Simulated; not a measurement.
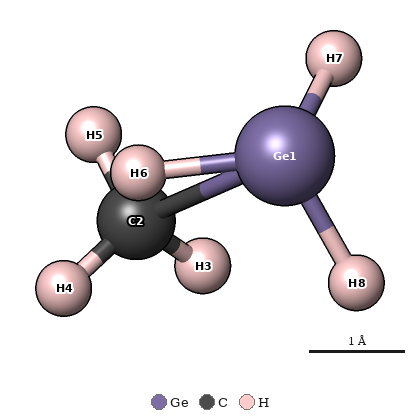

Figure 1. The input geometry (ball-and-stick view, seen at a tilt; atoms are numbered from 1 in the order of the input). Sticks mark near contacts. Bond lengths as drawn: C–Ge 2.38 Å, C–H 1.09 to 1.10 Å and Ge–H 1.55 Å.

# Molecular dynamics, with input and output: CH6Ge (part 1 of 3)

- system: CH6Ge
- method: RKS B3LYP-D4/def2-SVP

It belongs to a series of runs on one base structure; here: dynamics from the highest image of the converged band. Figures and captions count atoms from 1; the log counts them from 0 in places.

Log
```
Engine: dft, aarch64-unknown-linux-gnu
Functional definition: B3LYP
  parameter a0 = 0.2
  parameter ax = 0.72
  parameter ac = 0.81
  exchange = (1 - a0 - ax)*slater_x + ax*b88_x + a0*exact_x
  correlation = (1 - ac)*vwn_rpa_c + ac*lyp_c
841 factors; integrals over basis functions are off by at most 3.2e-4 eV
mean field evaluation 1: about -57636.9000 eV, gradient 5.1e1 eV
mean field evaluation 2: about -57622.7589 eV, gradient 7.7e1 eV
mean field evaluation 4: about -57643.7261 eV, gradient 5.2e0 eV
mean field evaluation 8: about -57643.8445 eV, gradient 8.2e-2 eV
mean field -57643.84453958 eV, -2118.3722144285 hartree, gradient 4.4e-5 eV, S^2 0.000000; 0 other end points of the search recorded, 0 dependent functions left out
the calculation of the forces begins
reference -57643.84476521 eV, -2118.3722227202 hartree; 22, 22 occupied and 54, 54 virtual orbitals, 841 factors
md step     0: t =     0.00 fs  T =   300.0 K  F+E_penalty+E_count = -57644.01937168 eV  E_kin = 0.232668 eV  conserved = -57643.78670369 eV  (23 SCF iters)
these checks for a lower state are left out or cut short: starts, cluster_reference, orbital_swaps, neighbouring_geometries, increment
841 factors; integrals over basis functions are off by at most 3.1e-4 eV
mean field evaluation 16: about -57643.8375 eV, gradient 2.3e-3 eV
mean field -57643.84106909 eV, -2118.3720868904 hartree, gradient 3.0e-5 eV, S^2 0.000000; 0 other end points of the search recorded, 0 dependent functions left out
the calculation of the forces begins
reference -57643.84129466 eV, -2118.3720951796 hartree; 22, 22 occupied and 54, 54 virtual orbitals, 841 factors
md step     1: t =     0.50 fs  T =   295.5 K  F+E_penalty+E_count = -57644.01579967 eV  E_kin = 0.229157 eV  conserved = -57643.78664241 eV  (24 SCF iters)
[... from here on the SCF iterations and repeated set-up lines of each step are left out, up to the last step ...]
md step     2: t =     1.00 fs  T =   284.2 K  F+E_penalty+E_count = -57644.00692064 eV  E_kin = 0.220429 eV  conserved = -57643.78649211 eV  (24 SCF iters)
md step     3: t =     1.50 fs  T =   269.2 K  F+E_penalty+E_count = -57643.99508087 eV  E_kin = 0.208791 eV  conserved = -57643.78629019 eV  (24 SCF iters)
md step     4: t =     2.00 fs  T =   254.5 K  F+E_penalty+E_count = -57643.98344650 eV  E_kin = 0.197364 eV  conserved = -57643.78608268 eV  (24 SCF iters)
md step     5: t =     2.50 fs  T =   244.2 K  F+E_penalty+E_count = -57643.97528937 eV  E_kin = 0.189379 eV  conserved = -57643.78591065 eV  (24 SCF iters)
md step     6: t =     3.00 fs  T =   241.8 K  F+E_penalty+E_count = -57643.97333584 eV  E_kin = 0.187534 eV  conserved = -57643.78580222 eV  (24 SCF iters)
md step     7: t =     3.50 fs  T =   249.6 K  F+E_penalty+E_count = -57643.97932543 eV  E_kin = 0.193560 eV  conserved = -57643.78576557 eV  (24 SCF iters)
md step     8: t =     4.00 fs  T =   268.3 K  F+E_penalty+E_count = -57643.99388453 eV  E_kin = 0.208098 eV  conserved = -57643.78578665 eV  (24 SCF iters)
md step     9: t =     4.50 fs  T =   297.7 K  F+E_penalty+E_count = -57644.01674927 eV  E_kin = 0.230917 eV  conserved = -57643.78583271 eV  (24 SCF iters)
md step    10: t =     5.00 fs  T =   337.1 K  F+E_penalty+E_count = -57644.04728267 eV  E_kin = 0.261420 eV  conserved = -57643.78586307 eV  (23 SCF iters)
md step    11: t =     5.50 fs  T =   385.9 K  F+E_penalty+E_count = -57644.08513289 eV  E_kin = 0.299281 eV  conserved = -57643.78585217 eV  (24 SCF iters, 3 dispersion substeps)
md step    12: t =     6.00 fs  T =   444.9 K  F+E_penalty+E_count = -57644.13078006 eV  E_kin = 0.345012 eV  conserved = -57643.78576850 eV  (24 SCF iters, 3 dispersion substeps)
md step    13: t =     6.50 fs  T =   516.0 K  F+E_penalty+E_count = -57644.18581191 eV  E_kin = 0.400181 eV  conserved = -57643.78563089 eV  (24 SCF iters, 3 dispersion substeps)
md step    14: t =     7.00 fs  T =   602.3 K  F+E_penalty+E_count = -57644.25266819 eV  E_kin = 0.467153 eV  conserved = -57643.78551524 eV  (24 SCF iters, 3 dispersion substeps)
md step    15: t =     7.50 fs  T =   706.6 K  F+E_penalty+E_count = -57644.33359903 eV  E_kin = 0.548039 eV  conserved = -57643.78555954 eV  (23 SCF iters, 3 dispersion substeps)
md step    16: t =     8.00 fs  T =   828.7 K  F+E_penalty+E_count = -57644.42868227 eV  E_kin = 0.642719 eV  conserved = -57643.78596317 eV  (23 SCF iters, 3 dispersion substeps)
md step    17: t =     8.50 fs  T =   962.0 K  F+E_penalty+E_count = -57644.53302139 eV  E_kin = 0.746067 eV  conserved = -57643.78695443 eV  (23 SCF iters, 3 dispersion substeps)
md step    18: t =     9.00 fs  T =  1089.5 K  F+E_penalty+E_count = -57644.63369851 eV  E_kin = 0.844985 eV  conserved = -57643.78871340 eV  (23 SCF iters, 3 dispersion substeps)
md step    19: t =     9.50 fs  T =  1181.9 K  F+E_penalty+E_count = -57644.70783115 eV  E_kin = 0.916664 eV  conserved = -57643.79116737 eV  (24 SCF iters, 3 dispersion substeps)
md step    20: t =    10.00 fs  T =  1200.8 K  F+E_penalty+E_count = -57644.72487050 eV  E_kin = 0.931279 eV  conserved = -57643.79359190 eV  (23 SCF iters, 3 dispersion substeps)
md step    21: t =    10.50 fs  T =  1114.6 K  F+E_penalty+E_count = -57644.65868554 eV  E_kin = 0.864454 eV  conserved = -57643.79423154 eV  (23 SCF iters, 3 dispersion substeps)
md step    22: t =    11.00 fs  T =   931.5 K  F+E_penalty+E_count = -57644.51340990 eV  E_kin = 0.722429 eV  conserved = -57643.79098088 eV  (23 SCF iters, 3 dispersion substeps)
md step    23: t =    11.50 fs  T =   729.6 K  F+E_penalty+E_count = -57644.35018987 eV  E_kin = 0.565837 eV  conserved = -57643.78435260 eV  (23 SCF iters, 3 dispersion substeps)
md step    24: t =    12.00 fs  T =   635.9 K  F+E_penalty+E_count = -57644.27294537 eV  E_kin = 0.493185 eV  conserved = -57643.77976081 eV  (24 SCF iters, 3 dispersion substeps)
md step    25: t =    12.50 fs  T =   731.5 K  F+E_penalty+E_count = -57644.34949825 eV  E_kin = 0.567296 eV  conserved = -57643.78220237 eV  (24 SCF iters, 3 dispersion substeps)
md step    26: t =    13.00 fs  T =   973.7 K  F+E_penalty+E_count = -57644.54409293 eV  E_kin = 0.755142 eV  conserved = -57643.78895132 eV  (24 SCF iters, 3 dispersion substeps)
md step    27: t =    13.50 fs  T =  1238.2 K  F+E_penalty+E_count = -57644.75405261 eV  E_kin = 0.960304 eV  conserved = -57643.79374820 eV  (23 SCF iters, 3 dispersion substeps)
md step    28: t =    14.00 fs  T =  1422.8 K  F+E_penalty+E_count = -57644.89791134 eV  E_kin = 1.103467 eV  conserved = -57643.79444427 eV  (23 SCF iters, 3 dispersion substeps)
md step    29: t =    14.50 fs  T =  1495.3 K  F+E_penalty+E_count = -57644.95236313 eV  E_kin = 1.159674 eV  conserved = -57643.79268944 eV  (23 SCF iters, 3 dispersion substeps)
md step    30: t =    15.00 fs  T =  1474.0 K  F+E_penalty+E_count = -57644.93362997 eV  E_kin = 1.143154 eV  conserved = -57643.79047621 eV  (23 SCF iters, 3 dispersion substeps)
md step    31: t =    15.50 fs  T =  1393.0 K  F+E_penalty+E_count = -57644.86906560 eV  E_kin = 1.080318 eV  conserved = -57643.78874741 eV  (24 SCF iters, 3 dispersion substeps)
md step    32: t =    16.00 fs  T =  1281.9 K  F+E_penalty+E_count = -57644.78183860 eV  E_kin = 0.994201 eV  conserved = -57643.78763809 eV  (24 SCF iters, 3 dispersion substeps)
md step    33: t =    16.50 fs  T =  1161.2 K  F+E_penalty+E_count = -57644.68754468 eV  E_kin = 0.900588 eV  conserved = -57643.78695648 eV  (24 SCF iters, 3 dispersion substeps)
md step    34: t =    17.00 fs  T =  1044.1 K  F+E_penalty+E_count = -57644.59620502 eV  E_kin = 0.809733 eV  conserved = -57643.78647245 eV  (25 SCF iters, 3 dispersion substeps)
md step    35: t =    17.50 fs  T =   940.3 K  F+E_penalty+E_count = -57644.51525340 eV  E_kin = 0.729222 eV  conserved = -57643.78603173 eV  (24 SCF iters, 3 dispersion substeps)
md step    36: t =    18.00 fs  T =   858.7 K  F+E_penalty+E_count = -57644.45155554 eV  E_kin = 0.665966 eV  conserved = -57643.78558926 eV  (25 SCF iters, 3 dispersion substeps)
md step    37: t =    18.50 fs  T =   808.1 K  F+E_penalty+E_count = -57644.41190674 eV  E_kin = 0.626711 eV  conserved = -57643.78519585 eV  (25 SCF iters, 3 dispersion substeps)
md step    38: t =    19.00 fs  T =   796.0 K  F+E_penalty+E_count = -57644.40227783 eV  E_kin = 0.617331 eV  conserved = -57643.78494656 eV  (25 SCF iters, 3 dispersion substeps)
md step    39: t =    19.50 fs  T =   827.3 K  F+E_penalty+E_count = -57644.42651133 eV  E_kin = 0.641596 eV  conserved = -57643.78491557 eV  (24 SCF iters, 3 dispersion substeps)
md step    40: t =    20.00 fs  T =   902.8 K  F+E_penalty+E_count = -57644.48528499 eV  E_kin = 0.700164 eV  conserved = -57643.78512136 eV  (25 SCF iters, 3 dispersion substeps)
md step    41: t =    20.50 fs  T =  1018.9 K  F+E_penalty+E_count = -57644.57576557 eV  E_kin = 0.790207 eV  conserved = -57643.78555865 eV  (24 SCF iters, 3 dispersion substeps)
md step    42: t =    21.00 fs  T =  1167.1 K  F+E_penalty+E_count = -57644.69146778 eV  E_kin = 0.905190 eV  conserved = -57643.78627792 eV  (24 SCF iters, 3 dispersion substeps)
md step    43: t =    21.50 fs  T =  1333.1 K  F+E_penalty+E_count = -57644.82132335 eV  E_kin = 1.033883 eV  conserved = -57643.78744080 eV  (23 SCF iters, 3 dispersion substeps)
md step    44: t =    22.00 fs  T =  1493.8 K  F+E_penalty+E_count = -57644.94779004 eV  E_kin = 1.158508 eV  conserved = -57643.78928162 eV  (23 SCF iters, 3 dispersion substeps)
md step    45: t =    22.50 fs  T =  1615.5 K  F+E_penalty+E_count = -57645.04483135 eV  E_kin = 1.252931 eV  conserved = -57643.79190019 eV  (23 SCF iters, 3 dispersion substeps)
md step    46: t =    23.00 fs  T =  1654.7 K  F+E_penalty+E_count = -57645.07804790 eV  E_kin = 1.283327 eV  conserved = -57643.79472065 eV  (23 SCF iters, 3 dispersion substeps)
md step    47: t =    23.50 fs  T =  1572.0 K  F+E_penalty+E_count = -57645.01495341 eV  E_kin = 1.219193 eV  conserved = -57643.79576042 eV  (23 SCF iters, 3 dispersion substeps)
md step    48: t =    24.00 fs  T =  1370.3 K  F+E_penalty+E_count = -57644.85481815 eV  E_kin = 1.062718 eV  conserved = -57643.79210022 eV  (23 SCF iters, 3 dispersion substeps)
md step    49: t =    24.50 fs  T =  1138.1 K  F+E_penalty+E_count = -57644.66653325 eV  E_kin = 0.882699 eV  conserved = -57643.78383409 eV  (23 SCF iters, 3 dispersion substeps)
md step    50: t =    25.00 fs  T =  1030.9 K  F+E_penalty+E_count = -57644.57757765 eV  E_kin = 0.799488 eV  conserved = -57643.77808938 eV  (24 SCF iters, 3 dispersion substeps)
md step    51: t =    25.50 fs  T =  1146.1 K  F+E_penalty+E_count = -57644.67070209 eV  E_kin = 0.888848 eV  conserved = -57643.78185409 eV  (24 SCF iters, 3 dispersion substeps)
md step    52: t =    26.00 fs  T =  1418.8 K  F+E_penalty+E_count = -57644.89135204 eV  E_kin = 1.100398 eV  conserved = -57643.79095416 eV  (22 SCF iters, 3 dispersion substeps)
md step    53: t =    26.50 fs  T =  1684.3 K  F+E_penalty+E_count = -57645.10297024 eV  E_kin = 1.306268 eV  conserved = -57643.79670193 eV  (22 SCF iters, 3 dispersion substeps)
md step    54: t =    27.00 fs  T =  1820.0 K  F+E_penalty+E_count = -57645.20830051 eV  E_kin = 1.411508 eV  conserved = -57643.79679231 eV  (22 SCF iters, 3 dispersion substeps)
md step    55: t =    27.50 fs  T =  1802.0 K  F+E_penalty+E_count = -57645.19136952 eV  E_kin = 1.397556 eV  conserved = -57643.79381347 eV  (22 SCF iters, 3 dispersion substeps)
md step    56: t =    28.00 fs  T =  1671.5 K  F+E_penalty+E_count = -57645.08667782 eV  E_kin = 1.296312 eV  conserved = -57643.79036577 eV  (23 SCF iters, 3 dispersion substeps)
md step    57: t =    28.50 fs  T =  1487.4 K  F+E_penalty+E_count = -57644.94121141 eV  E_kin = 1.153577 eV  conserved = -57643.78763411 eV  (24 SCF iters, 3 dispersion substeps)
md step    58: t =    29.00 fs  T =  1300.7 K  F+E_penalty+E_count = -57644.79463155 eV  E_kin = 1.008743 eV  conserved = -57643.78588879 eV  (24 SCF iters, 3 dispersion substeps)
md step    59: t =    29.50 fs  T =  1145.4 K  F+E_penalty+E_count = -57644.67331525 eV  E_kin = 0.888290 eV  conserved = -57643.78502478 eV  (24 SCF iters, 3 dispersion substeps)
md step    60: t =    30.00 fs  T =  1039.0 K  F+E_penalty+E_count = -57644.59061704 eV  E_kin = 0.805828 eV  conserved = -57643.78478891 eV  (24 SCF iters, 3 dispersion substeps)
md step    61: t =    30.50 fs  T =   986.5 K  F+E_penalty+E_count = -57644.54996470 eV  E_kin = 0.765088 eV  conserved = -57643.78487705 eV  (24 SCF iters, 3 dispersion substeps)
md step    62: t =    31.00 fs  T =   985.8 K  F+E_penalty+E_count = -57644.54957604 eV  E_kin = 0.764528 eV  conserved = -57643.78504828 eV  (24 SCF iters, 3 dispersion substeps)
md step    63: t =    31.50 fs  T =  1033.2 K  F+E_penalty+E_count = -57644.58651754 eV  E_kin = 0.801314 eV  conserved = -57643.78520358 eV  (24 SCF iters, 3 dispersion substeps)
md step    64: t =    32.00 fs  T =  1125.6 K  F+E_penalty+E_count = -57644.65836190 eV  E_kin = 0.872970 eV  conserved = -57643.78539175 eV  (24 SCF iters, 3 dispersion substeps)
md step    65: t =    32.50 fs  T =  1259.2 K  F+E_penalty+E_count = -57644.76236327 eV  E_kin = 0.976572 eV  conserved = -57643.78579176 eV  (24 SCF iters, 3 dispersion substeps)
md step    66: t =    33.00 fs  T =  1425.8 K  F+E_penalty+E_count = -57644.89245084 eV  E_kin = 1.105775 eV  conserved = -57643.78667593 eV  (23 SCF iters, 3 dispersion substeps)
md step    67: t =    33.50 fs  T =  1607.5 K  F+E_penalty+E_count = -57645.03508100 eV  E_kin = 1.246720 eV  conserved = -57643.78836127 eV  (23 SCF iters, 3 dispersion substeps)
md step    68: t =    34.00 fs  T =  1771.8 K  F+E_penalty+E_count = -57645.16525789 eV  E_kin = 1.374164 eV  conserved = -57643.79109343 eV  (23 SCF iters, 3 dispersion substeps)
md step    69: t =    34.50 fs  T =  1869.3 K  F+E_penalty+E_count = -57645.24442921 eV  E_kin = 1.449764 eV  conserved = -57643.79466493 eV  (23 SCF iters, 3 dispersion substeps)
md step    70: t =    35.00 fs  T =  1841.8 K  F+E_penalty+E_count = -57645.22605378 eV  E_kin = 1.428437 eV  conserved = -57643.79761675 eV  (23 SCF iters, 3 dispersion substeps)
md step    71: t =    35.50 fs  T =  1654.6 K  F+E_penalty+E_count = -57645.07996119 eV  E_kin = 1.283274 eV  conserved = -57643.79668718 eV  (23 SCF iters, 3 dispersion substeps)
md step    72: t =    36.00 fs  T =  1353.9 K  F+E_penalty+E_count = -57644.83917643 eV  E_kin = 1.049992 eV  conserved = -57643.78918428 eV  (23 SCF iters, 3 dispersion substeps)
md step    73: t =    36.50 fs  T =  1095.6 K  F+E_penalty+E_count = -57644.62912865 eV  E_kin = 0.849737 eV  conserved = -57643.77939185 eV  (24 SCF iters, 3 dispersion substeps)
md step    74: t =    37.00 fs  T =  1054.8 K  F+E_penalty+E_count = -57644.59607141 eV  E_kin = 0.818074 eV  conserved = -57643.77799748 eV  (23 SCF iters, 3 dispersion substeps)
md step    75: t =    37.50 fs  T =  1254.9 K  F+E_penalty+E_count = -57644.76005582 eV  E_kin = 0.973234 eV  conserved = -57643.78682206 eV  (23 SCF iters, 3 dispersion substeps)
md step    76: t =    38.00 fs  T =  1541.4 K  F+E_penalty+E_count = -57644.99111831 eV  E_kin = 1.195451 eV  conserved = -57643.79566730 eV  (23 SCF iters, 3 dispersion substeps)
md step    77: t =    38.50 fs  T =  1739.8 K  F+E_penalty+E_count = -57645.14723604 eV  E_kin = 1.349297 eV  conserved = -57643.79793937 eV  (23 SCF iters, 3 dispersion substeps)
md step    78: t =    39.00 fs  T =  1780.0 K  F+E_penalty+E_count = -57645.17578369 eV  E_kin = 1.380488 eV  conserved = -57643.79529528 eV  (23 SCF iters, 3 dispersion substeps)
md step    79: t =    39.50 fs  T =  1688.6 K  F+E_penalty+E_count = -57645.10099472 eV  E_kin = 1.309617 eV  conserved = -57643.79137756 eV  (24 SCF iters, 3 dispersion substeps)
md step    80: t =    40.00 fs  T =  1528.2 K  F+E_penalty+E_count = -57644.97342083 eV  E_kin = 1.185199 eV  conserved = -57643.78822210 eV  (23 SCF iters, 3 dispersion substeps)
md step    81: t =    40.50 fs  T =  1355.3 K  F+E_penalty+E_count = -57644.83741144 eV  E_kin = 1.051089 eV  conserved = -57643.78632207 eV  (23 SCF iters, 3 dispersion substeps)
md step    82: t =    41.00 fs  T =  1206.3 K  F+E_penalty+E_count = -57644.72103507 eV  E_kin = 0.935589 eV  conserved = -57643.78544618 eV  (24 SCF iters, 3 dispersion substeps)
md step    83: t =    41.50 fs  T =  1099.3 K  F+E_penalty+E_count = -57644.63771365 eV  E_kin = 0.852544 eV  conserved = -57643.78516947 eV  (25 SCF iters, 3 dispersion substeps)
md step    84: t =    42.00 fs  T =  1039.9 K  F+E_penalty+E_count = -57644.59160181 eV  E_kin = 0.806474 eV  conserved = -57643.78512784 eV  (25 SCF iters, 3 dispersion substeps)
md step    85: t =    42.50 fs  T =  1028.7 K  F+E_penalty+E_count = -57644.58298185 eV  E_kin = 0.797856 eV  conserved = -57643.78512557 eV  (25 SCF iters, 3 dispersion substeps)
md step    86: t =    43.00 fs  T =  1065.6 K  F+E_penalty+E_count = -57644.61159544 eV  E_kin = 0.826457 eV  conserved = -57643.78513826 eV  (24 SCF iters, 3 dispersion substeps)
md step    87: t =    43.50 fs  T =  1150.0 K  F+E_penalty+E_count = -57644.67719002 eV  E_kin = 0.891926 eV  conserved = -57643.78526416 eV  (23 SCF iters, 3 dispersion substeps)
md step    88: t =    44.00 fs  T =  1279.4 K  F+E_penalty+E_count = -57644.77795818 eV  E_kin = 0.992269 eV  conserved = -57643.78568925 eV  (24 SCF iters, 3 dispersion substeps)
md step    89: t =    44.50 fs  T =  1445.2 K  F+E_penalty+E_count = -57644.90747542 eV  E_kin = 1.120807 eV  conserved = -57643.78666884 eV  (24 SCF iters, 3 dispersion substeps)
md step    90: t =    45.00 fs  T =  1627.6 K  F+E_penalty+E_count = -57645.05081924 eV  E_kin = 1.262330 eV  conserved = -57643.78848887 eV  (24 SCF iters, 3 dispersion substeps)
md step    91: t =    45.50 fs  T =  1791.9 K  F+E_penalty+E_count = -57645.18101935 eV  E_kin = 1.389690 eV  conserved = -57643.79132959 eV  (24 SCF iters, 3 dispersion substeps)
md step    92: t =    46.00 fs  T =  1886.5 K  F+E_penalty+E_count = -57645.25792305 eV  E_kin = 1.463063 eV  conserved = -57643.79486015 eV  (23 SCF iters, 3 dispersion substeps)
md step    93: t =    46.50 fs  T =  1854.3 K  F+E_penalty+E_count = -57645.23556165 eV  E_kin = 1.438102 eV  conserved = -57643.79745979 eV  (23 SCF iters, 3 dispersion substeps)
md step    94: t =    47.00 fs  T =  1666.5 K  F+E_penalty+E_count = -57645.08840908 eV  E_kin = 1.292478 eV  conserved = -57643.79593090 eV  (23 SCF iters, 3 dispersion substeps)
md step    95: t =    47.50 fs  T =  1377.0 K  F+E_penalty+E_count = -57644.85623859 eV  E_kin = 1.067927 eV  conserved = -57643.78831201 eV  (23 SCF iters, 3 dispersion substeps)
md step    96: t =    48.00 fs  T =  1138.6 K  F+E_penalty+E_count = -57644.66277019 eV  E_kin = 0.883080 eV  conserved = -57643.77969054 eV  (23 SCF iters, 3 dispersion substeps)
md step    97: t =    48.50 fs  T =  1103.5 K  F+E_penalty+E_count = -57644.63547328 eV  E_kin = 0.855814 eV  conserved = -57643.77965959 eV  (23 SCF iters, 3 dispersion substeps)
md step    98: t =    49.00 fs  T =  1272.9 K  F+E_penalty+E_count = -57644.77531670 eV  E_kin = 0.987197 eV  conserved = -57643.78811987 eV  (22 SCF iters, 3 dispersion substeps)
md step    99: t =    49.50 fs  T =  1499.5 K  F+E_penalty+E_count = -57644.95827554 eV  E_kin = 1.162921 eV  conserved = -57643.79535440 eV  (22 SCF iters, 3 dispersion substeps)
md step   100: t =    50.00 fs  T =  1638.8 K  F+E_penalty+E_count = -57645.06734416 eV  E_kin = 1.270966 eV  conserved = -57643.79637780 eV  (22 SCF iters, 3 dispersion substeps)
md step   101: t =    50.50 fs  T =  1647.3 K  F+E_penalty+E_count = -57645.07104104 eV  E_kin = 1.277566 eV  conserved = -57643.79347504 eV  (22 SCF iters, 3 dispersion substeps)
md step   102: t =    51.00 fs  T =  1559.9 K  F+E_penalty+E_count = -57644.99989930 eV  E_kin = 1.209774 eV  conserved = -57643.79012556 eV  (22 SCF iters, 3 dispersion substeps)
md step   103: t =    51.50 fs  T =  1430.6 K  F+E_penalty+E_count = -57644.89742700 eV  E_kin = 1.109504 eV  conserved = -57643.78792308 eV  (22 SCF iters, 3 dispersion substeps)
md step   104: t =    52.00 fs  T =  1298.9 K  F+E_penalty+E_count = -57644.79421378 eV  E_kin = 1.007341 eV  conserved = -57643.78687251 eV  (23 SCF iters, 3 dispersion substeps)
md step   105: t =    52.50 fs  T =  1184.9 K  F+E_penalty+E_count = -57644.70538512 eV  E_kin = 0.918956 eV  conserved = -57643.78642895 eV  (24 SCF iters, 3 dispersion substeps)
md step   106: t =    53.00 fs  T =  1097.5 K  F+E_penalty+E_count = -57644.63730125 eV  E_kin = 0.851157 eV  conserved = -57643.78614414 eV  (23 SCF iters, 3 dispersion substeps)
md step   107: t =    53.50 fs  T =  1041.8 K  F+E_penalty+E_count = -57644.59377662 eV  E_kin = 0.807944 eV  conserved = -57643.78583259 eV  (23 SCF iters, 3 dispersion substeps)
```

Timing: the B3LYP-D4/def2-SVP dynamics run behind this (8 atoms in its input) took 7.3 min on one thread of Arm Neoverse V1, with a peak memory of 0.17 GiB. The command was `dft run input.yaml --threads 1 --pin off --max-ram 2048MiB --backend cpu --events-out ev --progress --plain --runs-dir out`. The host was shared, and the program was a development build.
